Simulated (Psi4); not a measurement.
SiH2SCl: single-point calculation

System: SiH2SCl, multiplicity 2.
Method: MP2/def2-TZVP, UHF (Psi4 1.11).

The geometry comes from this level: PBE0-D4/def2-TZVP.

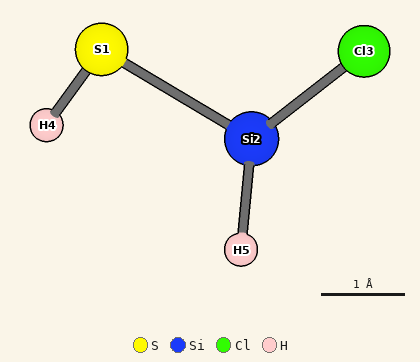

**Figure 1.** The structure as given in the input (ball-and-stick view, seen at a tilt; atoms are numbered from 1 in the order of the input). Bond lengths as drawn: Cl–Si 2.05 Å, H–S 1.35 Å, H–Si 1.49 Å and S–Si 2.13 Å.

## The input (clh2ssi.dat)
```
memory 1600 MB

molecule m {
  0 2
  S     -1.489500     0.144700    -0.110400
  Si     0.633500     0.085900    -0.296400
  Cl     1.324100     1.826800     0.545500
  H     -1.633000    -1.077000    -0.655900
  H      1.214800    -1.053900     0.475800
  units angstrom
  symmetry c1
}

set globals {
  basis                   def2-TZVP
  reference               uhf
  scf_type                df
  num_frozen_docc         15
  scf_initial_accelerator none
}

energy('mp2')
```

Run on 1 thread of Intel Xeon (Granite Rapids), 176 GiB of memory available, shared host.

Launch command:
```bash
psi4 -n 1 clh2ssi.dat clh2ssi.out
```

## Log
```
Psi4 1.11 release

   => Loading Basis Set <=

    Name: DEF2-TZVP
    Role: ORBITAL
    Keyword: BASIS

         ---------------------------------------------------------
                                   SCF
                              UHF Reference
                        1 Threads,   1525 MiB Core
         ---------------------------------------------------------

  ==> Geometry <==

    Molecular point group: c1
    Full point group: C1

    Geometry (in Angstrom), charge = 0, multiplicity = 2:

       Center              X                  Y                   Z               Mass
    ------------   -----------------  -----------------  -----------------  -----------------
         S           -1.654373529565    -0.564684290090    -0.183356430274    31.972071174400
         SI           0.468626470435    -0.623484290090    -0.369356430274    27.976926534650
         CL           1.159226470435     1.117415709910     0.472543569726    34.968852682000
         H           -1.797873529565    -1.786384290090    -0.728856430274     1.007825032230
         H            1.049926470435    -1.763284290090     0.402843569726     1.007825032230

  Running in c1 symmetry.

  Rotational constants: A =      0.46648  B =      0.08656  C =      0.07391 [cm^-1]
  Rotational constants: A =  13984.64416  B =   2594.94101  C =   2215.69960 [MHz]
  Nuclear repulsion =  182.303621320240268

  Charge       = 0
  Multiplicity = 2
  Electrons    = 49
  Nalpha       = 25
  Nbeta        = 24

  ==> Algorithm <==

  SCF Algorithm Type is DF.
  DIIS enabled.
  MOM disabled.
  Fractional occupation disabled.
  Guess Type is SAD.
  Energy threshold   = 1.00e-08
  Density threshold  = 1.00e-08
  Integral threshold = 1.00e-12

  ==> Primary Basis <==

  Basis Set: DEF2-TZVP
    Blend: DEF2-TZVP
    Number of shells: 47
    Number of basis functions: 123
    Number of Cartesian functions: 138
    Spherical Harmonics?: true
    Max angular momentum: 3

   => Loading Basis Set <=

    Name: (DEF2-TZVP AUX)
    Role: JKFIT
    Keyword: DF_BASIS_SCF

  ==> Integral Setup <==

  DFHelper Memory: AOs need 0.050 GiB; user supplied 1.118 GiB.
  SCF_SUBTYPE=INCORE selected. In-core MEM_DF algorithm will be used.
  Using in-core AOs.

  ==> MemDFJK: Density-Fitted J/K Matrices <==

    J tasked:                   Yes
    K tasked:                   Yes
    wK tasked:                   No
    Memory [MiB]:              1144
    Algorithm:                 Core
    Schwarz Cutoff:           1E-12
    Mask sparsity (%):       3.2256
    Fitting Condition:        1E-10

   => Auxiliary Basis Set <=

  Basis Set: (DEF2-TZVP AUX)
    Blend: DEF2-UNIVERSAL-JKFIT
    Number of shells: 126
    Number of basis functions: 420
    Number of Cartesian functions: 505
    Spherical Harmonics?: true
    Max angular momentum: 4

  Minimum eigenvalue in the overlap matrix is 3.6031472629E-03.
  Reciprocal condition number of the overlap matrix is 7.6099438192E-04.
    Using symmetric orthogonalization.

  ==> Pre-Iterations <==

  SCF Guess: Superposition of Atomic Densities via on-the-fly atomic UHF (no occupation information).

   -------------------------
    Irrep   Nso     Nmo
   -------------------------
     A        123     123
   -------------------------
    Total     123     123
   -------------------------

  ==> Iterations <==

                           Total Energy        Delta E     RMS |[F,P]|

   @DF-UHF iter SAD: -1146.80164304965388   -1.14680e+03   0.00000e+00
   @DF-UHF iter   1: -1147.15300047957498   -3.51357e-01   2.57851e-03 DIIS
   @DF-UHF iter   2: -1147.19694358306037   -4.39431e-02   9.24368e-04 DIIS
   @DF-UHF iter   3: -1147.20412048638650   -7.17690e-03   2.66978e-04 DIIS
   @DF-UHF iter   4: -1147.20590728111119   -1.78679e-03   9.36872e-05 DIIS
   @DF-UHF iter   5: -1147.20615334949730   -2.46068e-04   3.01985e-05 DIIS
   @DF-UHF iter   6: -1147.20618294468022   -2.95952e-05   1.24325e-05 DIIS
   @DF-UHF iter   7: -1147.20618860704417   -5.66236e-06   6.19244e-06 DIIS
   @DF-UHF iter   8: -1147.20619029219961   -1.68516e-06   2.31730e-06 DIIS
   @DF-UHF iter   9: -1147.20619053809355   -2.45894e-07   7.31479e-07 DIIS
   @DF-UHF iter  10: -1147.20619055839006   -2.02965e-08   3.21736e-07 DIIS
   @DF-UHF iter  11: -1147.20619056234000   -3.94994e-09   1.29324e-07 DIIS
   @DF-UHF iter  12: -1147.20619056305463   -7.14635e-10   4.70027e-08 DIIS
   @DF-UHF iter  13: -1147.20619056314445   -8.98126e-11   1.84166e-08 DIIS
   @DF-UHF iter  14: -1147.20619056315832   -1.38698e-11   8.52575e-09 DIIS
  Energy and wave function converged.

  ==> Post-Iterations <==

   @Spin Contamination Metric:   7.677830842E-03
   @S^2 Expected:                7.500000000E-01
   @S^2 Observed:                7.576778308E-01
   @S   Expected:                5.000000000E-01
   @S   Observed:                5.000000000E-01

    Orbital Energies [Eh]
    ---------------------

    Alpha Occupied:

       1A   -104.835238     2A    -91.966339     3A    -68.849030
       4A    -10.564901     5A     -8.972703     6A     -8.032471
       7A     -8.030613     8A     -8.030235     9A     -6.655203
      10A     -6.653371    11A     -6.652195    12A     -6.193918
      13A     -4.304895    14A     -4.297146    15A     -4.295837
      16A     -1.110018    17A     -0.989189    18A     -0.705805
      19A     -0.577849    20A     -0.538060    21A     -0.508966
      22A     -0.492356    23A     -0.458543    24A     -0.416298
      25A     -0.337259

    Alpha Virtual:

      26A      0.106983    27A      0.125274    28A      0.129942
      29A      0.172047    30A      0.253425    31A      0.262707
      32A      0.268946    33A      0.293360    34A      0.297616
      35A      0.322094    36A      0.339361    37A      0.351003
      38A      0.375743    39A      0.404444    40A      0.453192
      41A      0.469365    42A      0.504953    43A      0.518111
      44A      0.544092    45A      0.561927    46A      0.588826
      47A      0.624214    48A      0.647332    49A      0.680878
      50A      0.712014    51A      0.725297    52A      0.773835
      53A      0.797275    54A      0.808534    55A      0.833300
      56A      0.902492    57A      1.004423    58A      1.144102
      59A      1.158153    60A      1.167775    61A      1.194432
      62A      1.213084    63A      1.256189    64A      1.273015
      65A      1.307271    66A      1.370471    67A      1.424675
      68A      1.436194    69A      1.462686    70A      1.486038
      71A      1.492842    72A      1.635152    73A      1.670860
      74A      1.713317    75A      1.778761    76A      1.786567
      77A      1.798878    78A      1.827674    79A      1.873887
      80A      1.910228    81A      1.980163    82A      2.032632
      83A      2.063237    84A      2.099822    85A      2.111222
      86A      2.135317    87A      2.149139    88A      2.178741
      89A      2.197056    90A      2.201483    91A      2.250724
      92A      2.293248    93A      2.359566    94A      2.368724
      95A      2.403569    96A      2.431451    97A      2.465447
      98A      2.498225    99A      2.507194   100A      2.529457
     101A      2.557790   102A      2.570123   103A      2.613093
     104A      2.689088   105A      2.707796   106A      2.821898
     107A      2.872014   108A      2.948783   109A      3.054800
     110A      3.202774   111A      3.239798   112A      6.597265
     113A      6.750842   114A      6.829684   115A      9.549579
     116A      9.641439   117A      9.749706   118A     10.990176
     119A     11.493565   120A     11.509678   121A     11.949945
     122A     19.374067   123A     25.609273

    Beta Occupied:

       1A   -104.834294     2A    -91.964962     3A    -68.842692
       4A    -10.563972     5A     -8.971321     6A     -8.030619
       7A     -8.029780     8A     -8.028382     9A     -6.652760
      10A     -6.651903    11A     -6.649131    12A     -6.184534
      13A     -4.293131    14A     -4.292307    15A     -4.283608
      16A     -1.102792    17A     -0.979580    18A     -0.669332
      19A     -0.570420    20A     -0.523587    21A     -0.492503
      22A     -0.479772    23A     -0.445487    24A     -0.396334

    Beta Virtual:

      25A      0.032728    26A      0.124715    27A      0.133719
      28A      0.144342    29A      0.190126    30A      0.256672
      31A      0.274193    32A      0.290178    33A      0.305504
      34A      0.311584    35A      0.347638    36A      0.357439
      37A      0.367578    38A      0.393150    39A      0.424232
      40A      0.462130    41A      0.476726    42A      0.510289
      43A      0.525209    44A      0.556939    45A      0.574260
      46A      0.596971    47A      0.638050    48A      0.657487
      49A      0.687232    50A      0.721852    51A      0.739531
      52A      0.788264    53A      0.806027    54A      0.817727
      55A      0.844634    56A      0.906551    57A      1.010181
      58A      1.150407    59A      1.176484    60A      1.181336
      61A      1.221512    62A      1.226114    63A      1.268197
      64A      1.286399    65A      1.340035    66A      1.375939
      67A      1.433798    68A      1.449520    69A      1.481416
      70A      1.495286    71A      1.524844    72A      1.637387
      73A      1.680755    74A      1.718285    75A      1.783217
      76A      1.789677    77A      1.805560    78A      1.832060
      79A      1.877416    80A      1.916451    81A      1.984238
      82A      2.035017    83A      2.068730    84A      2.104417
      85A      2.114894    86A      2.138853    87A      2.150794
      88A      2.182392    89A      2.201343    90A      2.205138
      91A      2.257086    92A      2.296622    93A      2.363089
      94A      2.373219    95A      2.406097    96A      2.436144
      97A      2.468083    98A      2.499860    99A      2.510543
     100A      2.535242   101A      2.562460   102A      2.570851
     103A      2.617216   104A      2.691893   105A      2.712786
     106A      2.827263   107A      2.874287   108A      2.949520
     109A      3.062050   110A      3.203321   111A      3.242796
     112A      6.616516   113A      6.754507   114A      6.833312
     115A      9.552535   116A      9.642035   117A      9.753164
     118A     10.999084   119A     11.495913   120A     11.510140
     121A     11.952563   122A     19.375966   123A     25.610550

    Final Occupation by Irrep:
              A
    DOCC [    24 ]
    SOCC [     1 ]
    NA   [    25 ]
    NB   [    24 ]

  @DF-UHF Final Energy: -1147.20619056315832

   => Energetics <=

    Nuclear Repulsion Energy =            182.3036213202402678
    One-Electron Energy =               -1950.6179869508539468
    Two-Electron Energy =                 621.1081750674554769
    Total Energy =                      -1147.2061905631583159

  UHF NO Occupations:
  HONO-2 :   23  A 1.9993292
  HONO-1 :   24  A 1.9973951
  HONO-0 :   25  A 1.0000000
  LUNO+0 :   26  A 0.0026049
  LUNO+1 :   27  A 0.0006708
  LUNO+2 :   28  A 0.0002754
  LUNO+3 :   29  A 0.0001271

Computation Completed

Properties will be evaluated at   0.000000,   0.000000,   0.000000 [a0]

Properties computed using the SCF density matrix

 Multipole Moments:

 ------------------------------------------------------------------------------------
     Multipole            Electronic (a.u.)      Nuclear  (a.u.)        Total (a.u.)
 ------------------------------------------------------------------------------------

 L = 1.  Multiply by 2.5417464519 to convert [e a0] to [Debye]
 Dipole X            :          1.7965344           -1.7958123            0.0007221
 Dipole Y            :          3.6540566           -4.3791194           -0.7250629
 Dipole Z            :          0.4086943           -0.7511002           -0.3424058
 Magnitude           :                                                    0.8018469

 ------------------------------------------------------------------------------------

	total time  =          1 seconds =       0.02 minutes

  //>>>>>>>>>>>>>>>>>>>>>>>>>>>>>>>>>>>//
  //               DFMP2               //
  //<<<<<<<<<<<<<<<<<<<<<<<<<<<<<<<<<<<//

   => Loading Basis Set <=

    Name: (DEF2-TZVP AUX)
    Role: RIFIT
    Keyword: DF_BASIS_MP2

	 --------------------------------------------------------
	                          DF-MP2
	      2nd-Order Density-Fitted Moller-Plesset Theory
	              UMP2 Wavefunction,   1 Threads

	 --------------------------------------------------------

	 --------------------------------------------------------
	                 NBF =   123, NAUX =   369
	 --------------------------------------------------------
	   CLASS    FOCC     OCC    AOCC    AVIR     VIR    FVIR
	   ALPHA      15      25      10      98      98       0
	    BETA      15      24       9      99      99       0
	 --------------------------------------------------------

	-----------------------------------------------------------
	 ==================> DF-MP2 Energies <====================
	-----------------------------------------------------------
	 Reference Energy          =   -1147.2061905631583159 [Eh]
	 Singles Energy            =      -0.0000000000000000 [Eh]
	 Same-Spin Energy          =      -0.1083162082470693 [Eh]
	 Opposite-Spin Energy      =      -0.3426358057322983 [Eh]
	 Correlation Energy        =      -0.4509520139793677 [Eh]
	 Total Energy              =   -1147.6571425771376198 [Eh]
	-----------------------------------------------------------
	 ================> DF-SCS-MP2 Energies <==================
	-----------------------------------------------------------
	 SCS Same-Spin Scale       =       0.3333333333333333 [-]
	 SCS Opposite-Spin Scale   =       1.2000000000000000 [-]
	 SCS Same-Spin Energy      =      -0.0361054027490231 [Eh]
	 SCS Opposite-Spin Energy  =      -0.4111629668787580 [Eh]
	 SCS Correlation Energy    =      -0.4472683696277812 [Eh]
	 SCS Total Energy          =   -1147.6534589327861795 [Eh]
	-----------------------------------------------------------

	total time  =          0 seconds =       0.00 minutes

    Psi4 run time: 0:00:01.34
```

## Summary

- outcome: converged
- total energy: −1147.657143 hartree
- SCF energy: −1147.206191 hartree
- MP2 energy: −1147.657143 hartree
- correlation energy: −0.450952 hartree
- basis functions: 123
- ⟨S²⟩: 0.758
- wall time: 2.1 s
- peak memory: 0.23 GiB
